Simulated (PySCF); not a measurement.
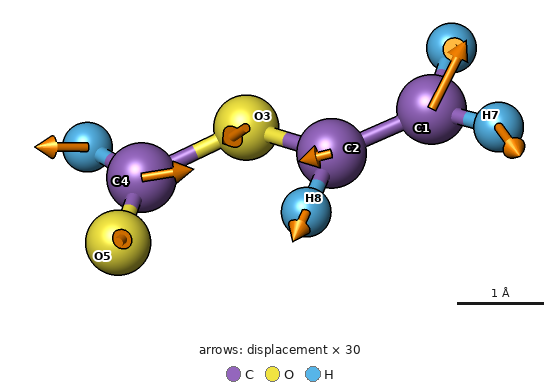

This is a relaxation of C₃H₄O₂. The starting structure is drawn; orange arrows show the displacements, magnified 30 times. The two geometries are superimposed by the best rigid fit.

The picture is a ball-and-stick view, seen from a free direction.

The start comes from GFN2-xTB. Its atoms were then displaced at random by about 0.01 Å.

Computed with PBE0-D3(BJ)/def2-SVP geometry optimisation, gas phase (PySCF 2.14.0, density-fitted response routines). 

Describe the change and its energy.

After 10 geometry steps the energy has fallen by 2.23 kcal/mol. A C atom moves most after the best rigid fit: 0.031 Å. Largest moves by element: C 0.031 Å, H 0.027 Å, O 0.018 Å. Some distances before and after: C–C 1.291 → 1.328 Å, C–O 1.374 → 1.344 Å, C–H 1.071 → 1.090 Å, C–H 1.089 → 1.108 Å. Among the angles between lasting bonds that change: H–C–H 116.0° → 119.1°, O–C–H 128.4° → 125.6°, C–C–H 121.8° → 119.5°. The run took 35 s on 1 thread of Intel(R) Xeon(R) Platinum 8259CL CPU @ 2.50GHz (shared host).
